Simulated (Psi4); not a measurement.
Field calculation of Cl$_{2}$

Cl$_{2}$, set up with CCSD/LANL2DZ, RHF, in an applied electric field (Psi4 1.11).

The geometry comes from this level: GFN2-xTB.

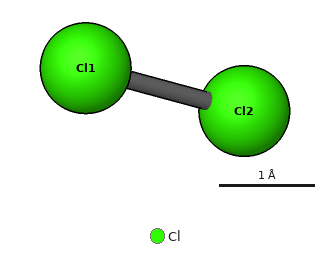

*The structure (ball-and-stick view, seen at a tilt; atoms are numbered from 1 in the order of the input).*

Bond lengths as drawn: Cl–Cl 2.02 Å.

## The input (calc.dat)
```
memory 1600 mb

molecule m {
  0 1
  Cl     0.859850    -0.286310     0.440860
  Cl    -0.859850     0.286310    -0.440860
  units angstrom
  symmetry c1
  no_reorient
  no_com
}

set {
  scf_type        direct
  num_frozen_docc 0
  cc_type         df
  perturb_h       true
  perturb_with    dipole
  perturb_dipole  [0.002, 0.0, 0.0]
  ints_tolerance  0.0001
  maxiter         50
}

e, wfn = energy("ccsd/LANL2DZ", return_wfn=True)
```

Launch command:
```bash
psi4 -n 1 calc.dat calc.out
```

## Log
```
Psi4 1.11 release

psi4.driver.p4util.exceptions.ValidationError: Invalid scf_type='DIRECT' for FNOCC energy through `run_fnodfcc`. See Capabilities Table

Printing out the relevant lines from the Psithon --> Python processed input file:
    core.set_global_option("PERTURB_H", "true")
    core.set_global_option("PERTURB_WITH", "dipole")
    core.set_global_option("PERTURB_DIPOLE", [0.002, 0.0, 0.0])
    core.set_global_option("INTS_TOLERANCE", 0.0001)
    core.set_global_option("MAXITER", 50)
--> e, wfn = energy("ccsd/LANL2DZ", return_wfn=True)

!----------------------------------------------------------------------------------!
!                                                                                  !
!  Invalid scf_type='DIRECT' for FNOCC energy through `run_fnodfcc`. See           !
!     Capabilities Table at                                                        !
!        !
!                                                                                  !
!----------------------------------------------------------------------------------!

    Psi4 run time: 0:00:00.06
```

## Outcome

```tsv
quantity	value
outcome	refused by the program
hardware	1 thread of Intel Xeon @ 2.60GHz (Ice Lake), 24 GiB of memory available, shared host
```

## Diagnosis

Some settings of this run were drawn to be unusual or wrong (ints_tolerance set to 0.0001; scf_type set to direct (from df); maxiter set to 50). The program refused the input: “Invalid scf_type='DIRECT' for FNOCC energy through `run_fnodfcc`. See Capabilities Table at”

Cost: the Psi4 run behind this (2 atoms in its input) lasted 1.1 s of wall time on one thread of Intel Xeon at 2.6 GHz (Ice Lake). The machine was shared with other jobs, which can slow a run.
